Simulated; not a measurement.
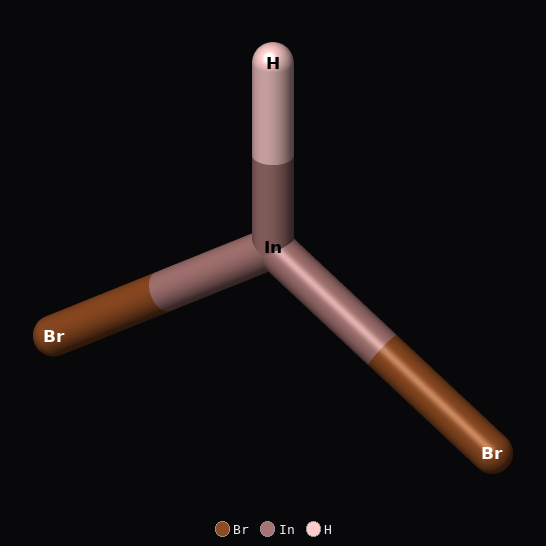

The picture shows the input geometry.

Input:

```yaml
crystal:
  periodic: [false, false, false]
  atoms:
    - {symbol: Br, position_ang: [-1.782291, 0.917737, -1.148876]}
    - {symbol: In, position_ang: [0.150685, 0.134341, 0.144011]}
    - {symbol: Br, position_ang: [0.611891, -2.255847, -0.164539]}
    - {symbol: H, position_ang: [1.075214, 1.143570, 1.149104]}
basis:
  gaussian: {orbitals: def2-SVP}
hamiltonian: {xc: {name: BLYP}}
md: {timestep: 1 fs, n_steps: 20, ensemble: nvt_nose_hoover, temperature: 300, initial_velocities: maxwell_boltzmann, seed: 828}
```

It was started with:

```sh
dft run in.yaml --threads 4 --pin off --events-out ev --progress --plain --max-ram 10444MiB
```

Result (its end):

```
mean field -145268.33154895 eV, -5338.5127180121 hartree, gradient 2.0e-5 eV, S^2 0.000000; 0 other end points of the search recorded, 0 dependent functions left out
the calculation of the forces begins
reference -145268.33188198 eV, -5338.5127302507 hartree; 46, 46 occupied and 49, 49 virtual orbitals, 1064 factors
md step    19: t =    19.00 fs  T =   316.9 K  F+E_penalty+E_count = -145268.33154895 eV  E_kin = 0.081916 eV  conserved = -145268.24990705 eV  (27 SCF iters)
these checks for a lower state are left out or cut short: starts, cluster_reference, orbital_swaps, neighbouring_geometries, increment
1064 factors; their error is unknown
mean field -145268.32569987 eV, -5338.5125030624 hartree, gradient 2.1e-5 eV, S^2 0.000000; 0 other end points of the search recorded, 0 dependent functions left out
the calculation of the forces begins
reference -145268.32603284 eV, -5338.5125152989 hartree; 46, 46 occupied and 49, 49 virtual orbitals, 1064 factors
1064 factors; their error is unknown
mean field -145268.32569987 eV, -5338.5125030624 hartree, gradient 2.1e-5 eV, S^2 0.000000; 1 other end points of the search recorded, 0 dependent functions left out
the calculation of the forces begins
reference -145268.32603284 eV, -5338.5125152989 hartree; 46, 46 occupied and 49, 49 virtual orbitals, 1064 factors
md step    20: t =    20.00 fs  T =   295.2 K  F+E_penalty+E_count = -145268.32569987 eV  E_kin = 0.076309 eV  conserved = -145268.24968885 eV  (26 SCF iters)
Total energy: -145268.32603284 eV, -5338.5125152989 hartree
Atom 0 at    -1.774896     0.882228    -1.151971 Å, force    -0.710395     0.379977    -0.483680 eV/Å
Atom 1 at     0.160879     0.172566     0.160111 Å, force     0.286995    -0.494526     0.170160 eV/Å
Atom 2 at     0.589741    -2.274104    -0.185928 Å, force     0.110222    -0.265893    -0.023473 eV/Å
Atom 3 at     1.083646     1.051595     1.256102 Å, force     0.313178     0.380441     0.336993 eV/Å
Dipole moment:     0.188925     0.336648     0.222926 e Å
```

The run converged.

Cost: the run behind this (4 atoms in its input) needed 19 s of wall time on 4 threads of Arm Neoverse V2. The host was shared, so the time is rough. The program was a development build.
